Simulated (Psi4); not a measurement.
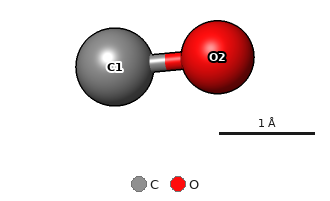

Figure 1. The structure (ball-and-stick view, seen at a tilt; atoms are numbered from 1 in the order of the input). Bond lengths as drawn: C–O 1.12 Å.

CO (charge +1): energy and gradient calculation

- system: CO, charge +1, multiplicity 2
- method: M06-2X/aug-cc-pVTZ, UKS (Psi4 1.11)

The geometry is that of the parent species in another charge or spin state. The geometry comes from this level: PBE0-D4/def2-TZVP.

## Input file (input.json)
```
{
  "schema_name": "qcschema_input",
  "schema_version": 1,
  "molecule": {
    "schema_name": "qcschema_molecule",
    "schema_version": 2,
    "symbols": ["C", "O"],
    "geometry": [0.90687957, -0.29309652, 0.4671403, -0.90687957, 0.29309652, -0.4671403],
    "molecular_charge": 1,
    "molecular_multiplicity": 2,
    "fix_symmetry": "c1",
    "fix_com": true,
    "fix_orientation": true
  },
  "driver": "gradient",
  "model": {
    "method": "m06-2x",
    "basis": "aug-cc-pVTZ"
  },
  "keywords": {
    "reference": "uks",
    "puream": true,
    "e_convergence": 1e-09,
    "d_convergence": 1e-08,
    "scf_type": "pk",
    "dft_radial_points": 99,
    "dft_spherical_points": 590,
    "maxiter": 200,
    "scf_properties": ["LOWDIN_CHARGES", "MAYER_INDICES", "WIBERG_LOWDIN_INDICES"]
  }
}
```

Command:
```bash
psi4 --qcschema input.json -n 1 --memory 1600MB
```

## Output
```
Psi4 1.11 release

gradient() will perform analytic gradient computation.

   => Loading Basis Set <=

    Name: AUG-CC-PVTZ
    Role: ORBITAL
    Keyword: BASIS

         ---------------------------------------------------------
                                   SCF
                              UKS Reference
                        1 Threads,   1525 MiB Core
         ---------------------------------------------------------

  ==> Geometry <==

    Molecular point group: c1
    Full point group: C_inf_v

    Geometry (in Bohr), charge = 1, multiplicity = 2:

       Center              X                  Y                   Z               Mass
    ------------   -----------------  -----------------  -----------------  -----------------
         C            0.906879570000    -0.293096520000     0.467140300000    12.000000000000
         O           -0.906879570000     0.293096520000    -0.467140300000    15.994914619570

  Running in c1 symmetry.

  Rotational constants: A = ************  B =      1.90881  C =      1.90881 [cm^-1]
  Rotational constants: A = ************  B =  57224.62172  C =  57224.62172 [MHz]
  Nuclear repulsion =   22.611783245024757

  Charge       = 1
  Multiplicity = 2
  Electrons    = 13
  Nalpha       = 7
  Nbeta        = 6

  ==> Algorithm <==

  SCF Algorithm Type is PK.
  DIIS enabled.
  MOM disabled.
  Fractional occupation disabled.
  Guess Type is SAD.
  Energy threshold   = 1.00e-09
  Density threshold  = 1.00e-08
  Integral threshold = 1.00e-12

  ==> Primary Basis <==

  Basis Set: AUG-CC-PVTZ
    Blend: AUG-CC-PVTZ
    Number of shells: 28
    Number of basis functions: 92
    Number of Cartesian functions: 110
    Spherical Harmonics?: true
    Max angular momentum: 3

  ==> DFT Potential <==

   => LibXC <=

    Version 7.1.2

   => Composite Functional: M06-2X <=

    Deriv               =              1
    GGA                 =           TRUE
    Meta                =           TRUE

    Exchange Hybrid     =           TRUE
    MP2 Hybrid          =          FALSE

   => Exchange Functionals <=

    1.0000   XC_HYB_MGGA_X_M06_2X

   => Exact (HF) Exchange <=

    0.5400               HF

   => Correlation Functionals <=

    1.0000   XC_MGGA_C_M06_2X

   => LibXC Density Thresholds  <==

    XC_MGGA_C_M06_2X:  1.00E-12
    XC_HYB_MGGA_X_M06_2X:  1.00E-15

   => Molecular Quadrature <=

    Radial Scheme          =       TREUTLER
    Pruning Scheme         =           NONE
    Nuclear Scheme         =       TREUTLER

    Blocking Scheme        =         OCTREE
    BS radius alpha        =              1
    Pruning alpha          =              1
    Radial Points          =             99
    Spherical Points       =            590
    Total Points           =         115259
    Total Blocks           =            924
    Max Points             =            256
    Max Functions          =             92
    Weights Tolerance      =       1.00E-15

  ==> Integral Setup <==

  Using in-core PK algorithm.
   Calculation information:
      Number of atoms:                   2
      Number of AO shells:              28
      Number of primitives:             60
      Number of atomic orbitals:       110
      Number of basis functions:        92

      Integral cutoff                 1.00e-12
      Number of threads:                 1

  Performing in-core PK
  Using 18305562 doubles for integral storage.
  We computed 82621 shell quartets total.
  Whereas there are 82621 unique shell quartets.

  ==> DiskJK: Disk-Based J/K Matrices <==

    J tasked:                  Yes
    K tasked:                  Yes
    wK tasked:                  No
    Memory [MiB]:              546
    Schwarz Cutoff:          1E-12

  Cached 50.0% of DFT collocation blocks in 0.362 [GiB].

  Minimum eigenvalue in the overlap matrix is 4.7102040790E-04.
  Reciprocal condition number of the overlap matrix is 9.4072537557E-05.
    Using symmetric orthogonalization.

  ==> Pre-Iterations <==

  SCF Guess: Superposition of Atomic Densities via on-the-fly atomic UHF (no occupation information).

   -------------------------
    Irrep   Nso     Nmo
   -------------------------
     A         92      92
   -------------------------
    Total      92      92
   -------------------------

  ==> Iterations <==

                        Total Energy        Delta E     RMS |[F,P]|

   @UKS iter SAD:  -112.67188377082644   -1.12672e+02   0.00000e+00
   @UKS iter   1:  -112.71008875590394   -3.82050e-02   4.90748e-03 DIIS/ADIIS
   @UKS iter   2:  -112.38044876631751    3.29640e-01   1.16439e-02 DIIS/ADIIS
   @UKS iter   3:  -112.79847615070548   -4.18027e-01   4.79080e-04 DIIS/ADIIS
   @UKS iter   4:  -112.79999654411270   -1.52039e-03   3.08479e-04 DIIS/ADIIS
   @UKS iter   5:  -112.80030119194166   -3.04648e-04   9.82444e-05 DIIS
   @UKS iter   6:  -112.80049623909132   -1.95047e-04   8.03904e-05 DIIS
   @UKS iter   7:  -112.80060276776818   -1.06529e-04   2.79871e-05 DIIS
   @UKS iter   8:  -112.80062568308837   -2.29153e-05   1.42648e-05 DIIS
   @UKS iter   9:  -112.80062706925973   -1.38617e-06   1.70446e-06 DIIS
   @UKS iter  10:  -112.80062710683755   -3.75778e-08   7.33108e-07 DIIS
   @UKS iter  11:  -112.80062710851170   -1.67415e-09   4.81279e-08 DIIS
   @UKS iter  12:  -112.80062710853852   -2.68159e-11   1.19934e-08 DIIS
   @UKS iter  13:  -112.80062710853923   -7.10543e-13   2.73488e-09 DIIS
  Energy and wave function converged.

  ==> Post-Iterations <==

   Electrons on quadrature grid:
      Nalpha   =    6.9999999960 ; deviation = -4.008e-09
      Nbeta    =    5.9999999964 ; deviation = -3.637e-09
      Ntotal   =   12.9999999924 ; deviation = -7.645e-09

   @Spin Contamination Metric:   2.404709660E-02
   @S^2 Expected:                7.500000000E-01
   @S^2 Observed:                7.740470966E-01
   @S   Expected:                5.000000000E-01
   @S   Observed:                5.000000000E-01

    Orbital Energies [Eh]
    ---------------------

    Alpha Occupied:

       1A    -20.147564     2A    -11.161822     3A     -1.686525
       4A     -1.058862     5A     -0.937976     6A     -0.933208
       7A     -0.933208

    Alpha Virtual:

       8A     -0.371809     9A     -0.371809    10A     -0.167493
      11A     -0.134318    12A     -0.124945    13A     -0.124945
      14A     -0.052331    15A     -0.027674    16A     -0.027674
      17A     -0.006939    18A     -0.006939    19A      0.017615
      20A      0.094133    21A      0.106362    22A      0.106362
      23A      0.172443    24A      0.172443    25A      0.183555
      26A      0.271629    27A      0.318384    28A      0.352795
      29A      0.352795    30A      0.457939    31A      0.457939
      32A      0.569339    33A      0.569339    34A      0.592839
      35A      0.627238    36A      0.627238    37A      0.682100
      38A      0.682100    39A      0.776658    40A      0.776658
      41A      0.823359    42A      0.878832    43A      0.878832
      44A      0.933029    45A      0.990188    46A      1.019432
      47A      1.019432    48A      1.631810    49A      1.631811
      50A      1.646883    51A      1.646883    52A      1.716238
      53A      1.720676    54A      1.720676    55A      1.907839
      56A      1.986846    57A      1.986846    58A      2.040073
      59A      2.064074    60A      2.064074    61A      2.355326
      62A      2.355326    63A      2.639621    64A      2.639631
      65A      2.723753    66A      2.740956    67A      2.740956
      68A      2.861273    69A      2.861273    70A      3.043723
      71A      3.043726    72A      3.252093    73A      3.252093
      74A      3.278524    75A      3.638743    76A      4.444040
      77A      4.444040    78A      4.536904    79A      5.670859
      80A      5.670859    81A      5.934538    82A      5.934539
      83A      6.164195    84A      6.164207    85A      6.230018
      86A      6.230018    87A      6.341352    88A      6.536435
      89A      6.536435    90A      6.704148    91A     11.545338
      92A     14.335333

    Beta Occupied:

       1A    -20.149132     2A    -11.140717     3A     -1.679035
       4A     -1.018498     5A     -0.929431     6A     -0.929431

    Beta Virtual:

       7A     -0.635609     8A     -0.337150     9A     -0.337150
      10A     -0.164695    11A     -0.146136    12A     -0.118150
      13A     -0.118150    14A     -0.065649    15A     -0.024137
      16A     -0.024137    17A     -0.022901    18A     -0.022901
      19A     -0.003068    20A      0.060033    21A      0.060033
      22A      0.061822    23A      0.161508    24A      0.168593
      25A      0.168593    26A      0.263007    27A      0.314644
      28A      0.354830    29A      0.354830    30A      0.457359
      31A      0.457359    32A      0.532593    33A      0.532593
      34A      0.553231    35A      0.564380    36A      0.564380
      37A      0.613201    38A      0.613201    39A      0.654923
      40A      0.724434    41A      0.724434    42A      0.779851
      43A      0.779851    44A      0.922242    45A      0.944382
      46A      0.944382    47A      0.958949    48A      1.623211
      49A      1.623211    50A      1.637649    51A      1.637649
      52A      1.672013    53A      1.720572    54A      1.720572
      55A      1.859271    56A      1.972469    57A      1.972469
      58A      2.015912    59A      2.042875    60A      2.042875
      61A      2.339190    62A      2.339190    63A      2.546338
      64A      2.660954    65A      2.660961    66A      2.726532
      67A      2.726532    68A      2.783509    69A      2.783509
      70A      2.991886    71A      2.991886    72A      3.215417
      73A      3.224895    74A      3.224895    75A      3.588067
      76A      4.403369    77A      4.403369    78A      4.516049
      79A      5.661276    80A      5.661276    81A      5.921158
      82A      5.921162    83A      6.135391    84A      6.135396
      85A      6.222034    86A      6.222034    87A      6.326785
      88A      6.527916    89A      6.527916    90A      6.707918
      91A     11.499999    92A     14.286343

    Final Occupation by Irrep:
              A
    DOCC [     6 ]
    SOCC [     1 ]
    NA   [     7 ]
    NB   [     6 ]

  @UKS Final Energy:  -112.80062710853923

   => Energetics <=

    Nuclear Repulsion Energy =             22.6117832450247569
    One-Electron Energy =                -192.7328927484890642
    Two-Electron Energy =                  63.8067768143618466
    DFT Exchange-Correlation Energy =      -6.4862944194367573
    Empirical Dispersion Energy =           0.0000000000000000
    VV10 Nonlocal Energy =                  0.0000000000000000
    Total Energy =                       -112.8006271085392171

  UHF NO Occupations:
  HONO-2 :    5  A 1.9940931
  HONO-1 :    6  A 1.9940931
  HONO-0 :    7  A 1.0000000
  LUNO+0 :    8  A 0.0059069
  LUNO+1 :    9  A 0.0059069
  LUNO+2 :   10  A 0.0002311
  LUNO+3 :   11  A 0.0000129

Computation Completed

Properties will be evaluated at   0.000000,   0.000000,   0.000000 [a0]

Properties computed using the SCF density matrix

 Multipole Moments:

 ------------------------------------------------------------------------------------
     Multipole            Electronic (a.u.)      Nuclear  (a.u.)        Total (a.u.)
 ------------------------------------------------------------------------------------

 L = 1.  Multiply by 2.5417464519 to convert [e a0] to [Debye]
 Dipole X            :          2.6562432           -1.8137591            0.8424841
 Dipole Y            :         -0.8584774            0.5861930           -0.2722844
 Dipole Z            :          1.3682503           -0.9342806            0.4339697
 Magnitude           :                                                    0.9860264

 ------------------------------------------------------------------------------------
  Lowdin Charges: (a.u.)
   Center  Symbol    Alpha    Beta     Spin     Total
       1     C     3.22087  2.31032  0.91055  0.46881
       2     O     3.77913  3.68968  0.08945  0.53119

  Total alpha =  7.00000, Total beta =  6.00000, Total charge =  1.00000

  Mayer Bond Indices:

  Total Bond Index:
  Irrep: 1 Size: 2 x 2

                 1                   2

    1     0.00000000000000     2.62749566947107
    2     2.62749566947107     0.00000000000000

  Alpha Contribution:
  Irrep: 1 Size: 2 x 2

                 1                   2

    1     0.00000000000000     1.37871681662004
    2     1.37871681662004     0.00000000000000

  Beta Contribution:
  Irrep: 1 Size: 2 x 2

                 1                   2

    1     0.00000000000000     1.24877885285103
    2     1.24877885285103     0.00000000000000

  Atomic Valences:

 #  #
 Irrep: 1
      1:    2.627495669471073
      2:    2.627495669471073

  Wiberg Bond Indices using Orthogonal Lowdin Orbitals:

  Total Bond Index:
  Irrep: 1 Size: 2 x 2

                 1                   2

    1     0.00000000000000     3.89396248249150
    2     3.89396248249150     0.00000000000000

  Alpha Contribution:
  Irrep: 1 Size: 2 x 2

                 1                   2

    1     0.00000000000000     2.09222012630158
    2     2.09222012630158     0.00000000000000

  Beta Contribution:
  Irrep: 1 Size: 2 x 2

                 1                   2

    1     0.00000000000000     1.80174235618992
    2     1.80174235618992     0.00000000000000

  Atomic Valences:

 #  #
 Irrep: 1
      1:    3.893962482491497
      2:    3.893962482491497

	total time  =         24 seconds =       0.40 minutes

         ------------------------------------------------------------
                                   SCF GRAD
         ------------------------------------------------------------

  ==> Geometry <==

    Molecular point group: c1
    Full point group: C_inf_v

    Geometry (in Bohr), charge = 1, multiplicity = 2:

       Center              X                  Y                   Z               Mass
    ------------   -----------------  -----------------  -----------------  -----------------
         C            0.906879570000    -0.293096520000     0.467140300000    12.000000000000
         O           -0.906879570000     0.293096520000    -0.467140300000    15.994914619570

  Nuclear repulsion =   22.611783245024757

  ==> Basis Set <==

  Basis Set: AUG-CC-PVTZ
    Blend: AUG-CC-PVTZ
    Number of shells: 28
    Number of basis functions: 92
    Number of Cartesian functions: 110
    Spherical Harmonics?: true
    Max angular momentum: 3

  ==> DirectJKGrad: Integral-Direct SCF Gradients <==

    Gradient:                    1
    J tasked:                  Yes
    K tasked:                  Yes
    wK tasked:                  No
    Integrals threads:           1
    Schwarz Cutoff:          1E-12

  ==> DFT Potential <==

   => LibXC <=

    Version 7.1.2

   => Composite Functional: M06-2X <=

    Deriv               =              1
    GGA                 =           TRUE
    Meta                =           TRUE

    Exchange Hybrid     =           TRUE
    MP2 Hybrid          =          FALSE

   => Exchange Functionals <=

    1.0000   XC_HYB_MGGA_X_M06_2X

   => Exact (HF) Exchange <=

    0.5400               HF

   => Correlation Functionals <=

    1.0000   XC_MGGA_C_M06_2X

   => LibXC Density Thresholds  <==

    XC_MGGA_C_M06_2X:  1.00E-12
    XC_HYB_MGGA_X_M06_2X:  1.00E-15

   => Molecular Quadrature <=

    Radial Scheme          =       TREUTLER
    Pruning Scheme         =           NONE
    Nuclear Scheme         =       TREUTLER

    Blocking Scheme        =         OCTREE
    BS radius alpha        =              1
    Pruning alpha          =              1
    Radial Points          =             99
    Spherical Points       =            590
    Total Points           =         115259
    Total Blocks           =            924
    Max Points             =            256
    Max Functions          =             92
    Weights Tolerance      =       1.00E-15

  -Total Gradient:
     Atom            X                  Y                   Z
    ------   -----------------  -----------------  -----------------
       1        0.046905524948    -0.015159505833     0.024161378997
       2       -0.046928179694     0.015166827673    -0.024173048623

	total time  =          8 seconds =       0.13 minutes

    Psi4 run time: 0:00:31.59
```

## File result.json
```
{
 "driver": "gradient",
 "model": {
  "method": "m06-2x",
  "basis": "aug-cc-pVTZ"
 },
 "success": true,
 "return_result": [0.046905524947631894, -0.015159505832735815, 0.024161378997360122, -0.046928179693659366, 0.015166827672760827, -0.024173048622772697],
 "properties": {
  "calcinfo_nbasis": 92,
  "calcinfo_nmo": 92,
  "calcinfo_nalpha": 7,
  "calcinfo_nbeta": 6,
  "calcinfo_natom": 2,
  "nuclear_repulsion_energy": 22.611783245024757,
  "return_energy": -112.80062710853923,
  "return_gradient": [0.046905524947631894, -0.015159505832735815, 0.024161378997360122, -0.046928179693659366, 0.015166827672760827, -0.024173048622772697],
  "scf_one_electron_energy": -192.73289274848906,
  "scf_two_electron_energy": 63.80677681436185,
  "scf_xc_energy": -6.486294419436757,
  "scf_dipole_moment": [0.8424841039975468, -0.2722843993905497, 0.4339697244328753],
  "scf_total_energy": -112.80062710853923,
  "scf_total_gradient": [0.046905524947631894, -0.015159505832735815, 0.024161378997360122, -0.046928179693659366, 0.015166827672760827, -0.024173048622772697],
  "scf_iterations": 13
 }
}
```

## Summary

```json
{"quantity": "outcome", "value": "converged"}
{"quantity": "total energy", "value": "−112.800627 hartree"}
{"quantity": "basis functions", "value": "92"}
{"quantity": "largest force", "value": "2.824 eV/Å"}
{"quantity": "⟨S²⟩", "value": "0.774"}
{"quantity": "hardware", "value": "1 thread of Intel Xeon @ 2.50GHz (Skylake/Cascade Lake), 192 GiB of memory available, shared host"}
{"quantity": "wall time", "value": "33 s"}
{"quantity": "peak memory", "value": "0.73 GiB"}
```
